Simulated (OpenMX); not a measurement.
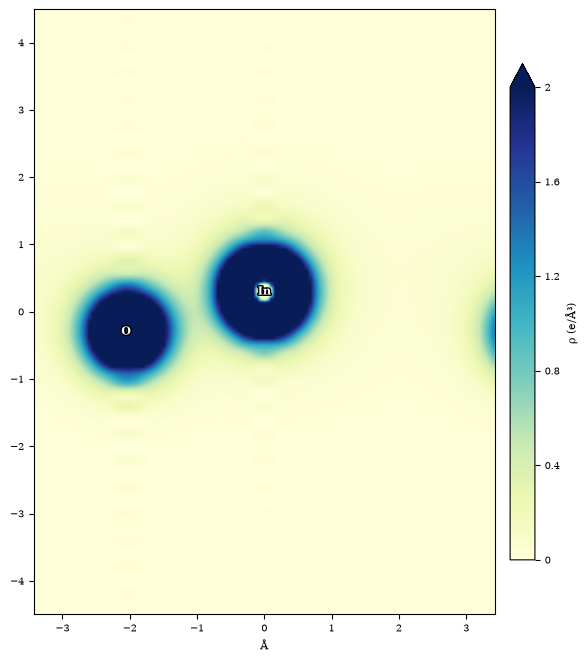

Figure. InO. Valence electron density on the (110) plane of the calculation cell, a cut from vacuum to vacuum.

Not relaxed (largest force 0.5 eV/Å).

Level of theory: OpenMX, Kohn-Sham DFT of a periodic cell, PBE, OpenMX 2013 PBE set.

**Describe what can be read from this map.**

- The plane passes through In and O nuclei.
- In–O (2.13 Å): ρ is about 0.52 e/Å³ halfway.
- The density dies away to nearly zero in the vacuum.

Run time: the PBE band structure behind this (2 atoms in its input) needed 59 s on one thread of Arm Neoverse V2. The command was `openmx InO.dat -nt 1 > InO.std`. The host was shared, so the time is rough.
